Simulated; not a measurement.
**Single-point calculation, with input and output: C₂HF₃**

- system: C₂HF₃
- method: CCSD(T)/STO-3G, RHF

A bond length was changed on purpose from its optimised value.

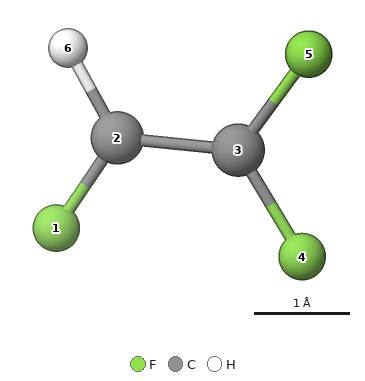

**Figure 1.** The input geometry (ball-and-stick view, seen at a tilt; atoms are numbered from 1 in the order of the input). Bond lengths as drawn: C–C 1.32 Å, C–F 1.20 to 1.31 Å and C–H 1.08 Å.

**Input**
```yaml
crystal:
  periodic: [false, false, false]
  atoms:
    - {symbol: F, position_ang: [-0.832742, -0.679902, 1.236088]}
    - {symbol: C, position_ang: [-0.353300, 0.181600, 0.553600]}
    - {symbol: C, position_ang: [0.342700, -0.121300, -0.526600]}
    - {symbol: F, position_ang: [0.577800, -1.334100, -0.955300]}
    - {symbol: F, position_ang: [0.885500, 0.787000, -1.303100]}
    - {symbol: H, position_ang: [-0.524600, 1.198400, 0.873400]}
basis:
  gaussian:
    orbitals: STO-3G
scf:
  omitted_lower_state_checks: [cluster_reference, increment]
magnetization:
  spin_polarized: false
  initial_magnetization: 0
correlation:
  method: ccsd_t
```

Run on 1 thread of Arm Neoverse V1, 24 GiB of memory available, shared host.

Launched with:
```bash
dft run in.yaml --threads 1 --pin off --max-ram 2610MiB --events-out events.jsonl --progress --plain --runs-dir runs
```

**The program's output**
```
Functional definition: HF
  name "HF"
  exchange = exact_x
  correlation = 0
these checks for a lower state are left out or cut short: cluster_reference, increment
379 factors; integrals over basis functions are off by at most 3.4e-5 eV
mean field evaluation 1: about -10048.8273 eV, gradient 3.0e1 eV
mean field evaluation 2: about -10049.0484 eV, gradient 3.0e1 eV
mean field evaluation 4: about -10052.0384 eV, gradient 2.0e0 eV
mean field evaluation 8: about -10052.0581 eV, gradient 4.9e-2 eV
mean field -10052.05810757 eV, -369.4063219234 hartree, gradient 1.6e-6 eV, S^2 0.000000; 0 other end points of the search recorded, 0 dependent functions left out; unrestricted orbitals would lower it
5 core orbitals not correlated: weight in the atoms' cores, before any rotation towards them, 1.000 or more for the frozen orbitals, at most 0.000 for the correlated occupied ones
reference -10052.05810757 eV, -369.4063219234 hartree; 15, 15 occupied and 6, 6 virtual orbitals, 379 factors
second order -4.22452340 eV of doubles, -0.00000000 eV of singles
cycle   1  -4.82102144 eV  change   -6.0e-1 eV  update   8.2e-2
cycle   2  -5.13098278 eV  change   -3.1e-1 eV  update   2.9e-2
cycle   3  -5.21320627 eV  change   -8.2e-2 eV  update   1.3e-2
cycle   4  -5.21942015 eV  change   -6.2e-3 eV  update   3.3e-3
cycle   5  -5.21960149 eV  change   -1.8e-4 eV  update   8.2e-4
cycle   6  -5.21967077 eV  change   -6.9e-5 eV  update   2.5e-4
cycle   7  -5.21972481 eV  change   -5.4e-5 eV  update   7.2e-5
cycle   8  -5.21976356 eV  change   -3.9e-5 eV  update   2.8e-5
cycle   9  -5.21978233 eV  change   -1.9e-5 eV  update   7.1e-6
perturbative correction -0.17414142 eV, -0.0063995791 hartree
Total energy: -10057.45203131 eV, -369.6045449649 hartree
Checks for a lower state left out: cluster_reference, increment
```

**Results in brief**

- outcome: converged
- total energy: −369.604545 hartree
- SCF energy: −369.406322 hartree
- MP2 energy: −369.561570 hartree
- CCSD energy: −369.598145 hartree
- correlation energy: −0.198223 hartree
- (T) correction: −0.006400 hartree
- basis functions: 26
- T1 diagnostic: 0.008
- SCF solution under orbital rotations: stable within restricted orbitals
- peak memory: 0.082 GiB

Cost: the run behind this (6 atoms in its input) took 0.24 s of wall time on one thread of Arm Neoverse V1. The machine was shared with other jobs. The program was a development build.
